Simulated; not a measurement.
## Run report: ZnSiO, geometry relaxation

- system: ZnSiO (slab, 3 atoms in the cell)
- method: DFT PBE+D3(BJ), scalar-relativistic, plane waves, PAW, PAW set soft_1

The input holds or restrains some coordinates. Forces given for the steps count only the free coordinates.

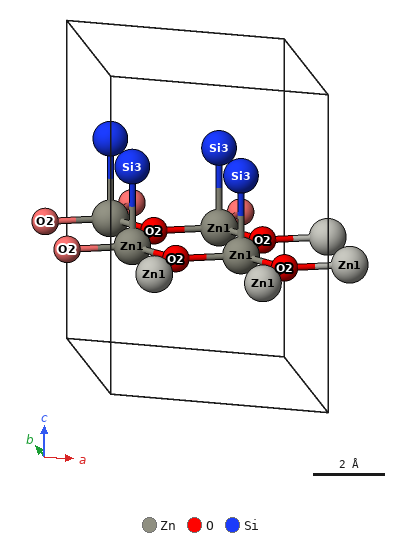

**Figure 1.** The starting structure (ball-and-stick view of the 2 × 2 repeat of the cell, with the vacuum cut short, seen slightly off an axis; neighbours outside the cell are drawn fainter; atoms are numbered from 1 in the order of the input). An atom can appear more than once, as a periodic image. Near neighbours in the periodic cell (some may lie outside the picture): Zn has 3 O at 1.89 Å and 1 Si at 2.34 Å; O has 3 Zn at 1.89 Å; Si has 1 Zn at 2.34 Å.

Input file:
```yaml
crystal:
  lattice:
    - [3.2718507662, 0.0, 0.0]
    - [-1.6359253831, 2.8335058809, 0.0]
    - [0.0, 0.0, 15.5]
  atoms:
    - { symbol: Zn, position: [0.3333333333, 0.6666666667, 0.2580645161] }
    - { symbol: O, position: [0.6666666667, 0.3333333333, 0.2580645161] }
    - { symbol: Si, position: [0.3333333333, 0.6666666667, 0.4090322581], spin: 2.0 }
basis:
  ecutwfc: 420
kpoints:
  mp_grid: { grid: [9, 9, 1] }
hamiltonian:
  xc: pbe
  pseudopotentials: { kind: paw, paw: { folder: soft_1 } }
  dispersion: d3bj
scf:
  occupations: { method: gaussian, width: 0.05 }
output:
  forces: true
  eigenvalues: true
  populations: true
magnetization:
  spin_polarized: true
relax:
  adjacent_minimum: "off"
  f_tol: 0.025
  max_steps: 30
  constraints: [{ sites: [] }, { sites: [2], fix: xy }]
efield:
  axis: 3
  dipole_correction: true
  ramp_width: 0.04
```

Launched with:
```bash
dft run input.yaml --threads 1 --pin off --max-ram 3072MiB --backend cpu --events-out ev --progress --plain --runs-dir out
```

Output:
```
Error: invalid value for `relax.constraints`: `sites: []` names no atom of the resolved cell
```

Outcome:

- outcome: refused by the program
- hardware: 1 thread of Arm Neoverse V2, 24 GiB of memory available, shared host

The program refused the input: “invalid value for `relax.constraints`: `sites: []` names no atom of the resolved cell”

Cost: the PBE+D3(BJ) relaxation behind this (3 atoms in its input) lasted 0.06 s of wall time on one thread of Arm Neoverse V2. The machine was shared, so the time is rough. The program was a development build.
